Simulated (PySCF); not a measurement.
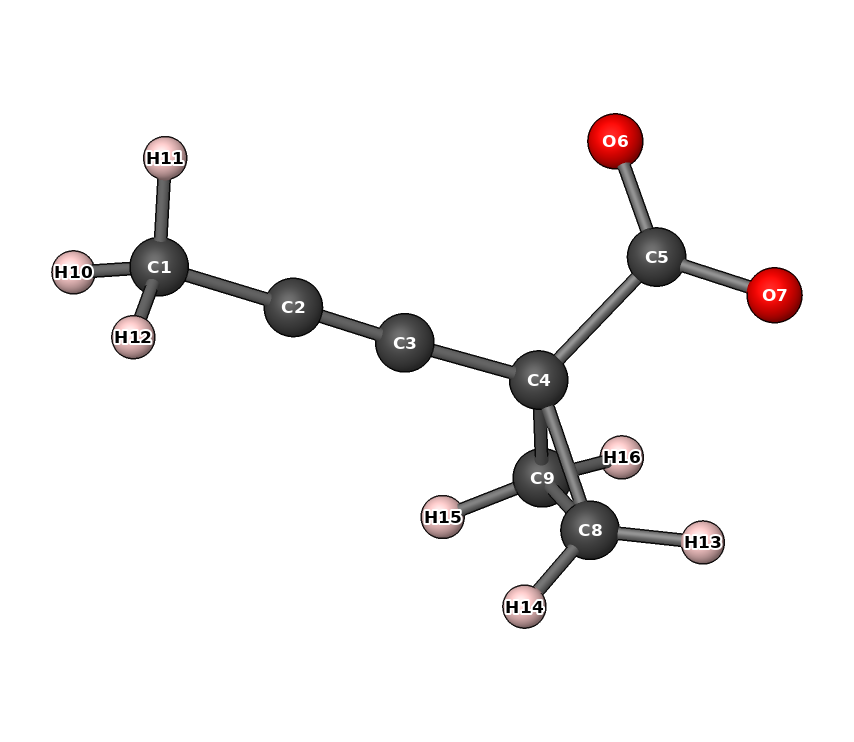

The questions are on isotropic NMR shieldings of the O atoms. State: charge −1, singlet. Geometry: an image of a reaction path computed with GFN2-xTB, not a minimum. Properties computed with GIAO PBE0/pcSseg-1 NMR shielding, non-relativistic, gas phase (PySCF 2.14.0).

List the isotropic NMR shieldings of the O atoms.

```
atom  σ (ppm)
  O6      9.1
  O7     23.0
```

Timing: the PBE0/pcSseg-1 NMR shielding run behind this (16 atoms in its input) needed 33 s on one thread of Intel Xeon Platinum 8375C, with a peak memory of 0.86 GiB. The host was shared with other jobs, which can slow a run.
